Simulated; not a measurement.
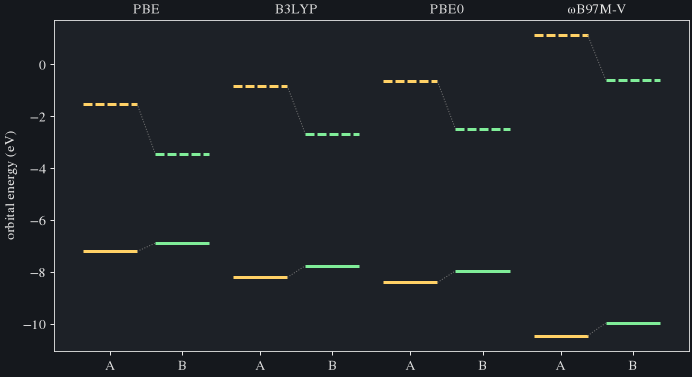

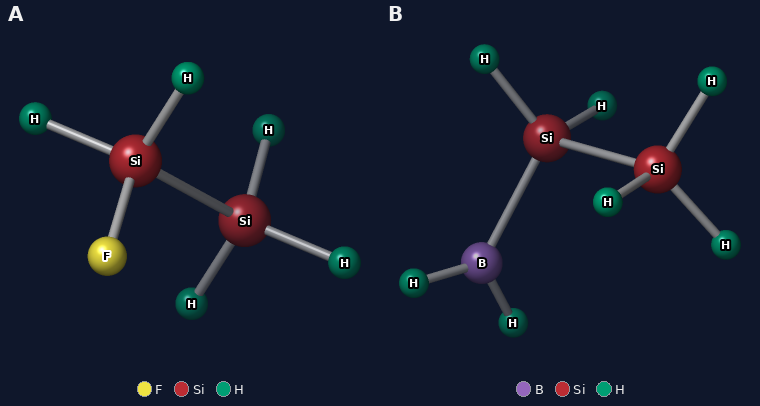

One change: A, Si₂H₅F (SMILES F[SiH2][SiH3]), becomes B, BSi₂H₇ (SMILES B[SiH2][SiH3]). F on Si is replaced by BH₂. HOMO (solid) and LUMO (dashed) computed in def2-TZVPP at PBE0-D4/def2-TZVP geometries, both minima by their frequencies, gas phase. Empty levels above zero depend strongly on the basis.

What does the change do to HOMO and LUMO?

PBE: the HOMO rises by 0.32 eV, the LUMO falls by 1.91 eV, and the separation goes from 5.68 to 3.45 eV. B3LYP: the HOMO rises by 0.45 eV, the LUMO falls by 1.84 eV, and the separation goes from 7.38 to 5.08 eV. PBE0: the HOMO rises by 0.45 eV, the LUMO falls by 1.84 eV, and the separation goes from 7.75 to 5.47 eV. ωB97M-V: the HOMO rises by 0.49 eV, the LUMO falls by 1.73 eV, and the separation goes from 11.59 to 9.38 eV.

Do the functionals agree on the effect?

They agree on the direction for both levels; the HOMO shift lies between 0.32 and 0.49 eV and the LUMO shift between −1.91 and −1.73 eV, while the separations themselves differ by up to 5.9 eV between functionals.
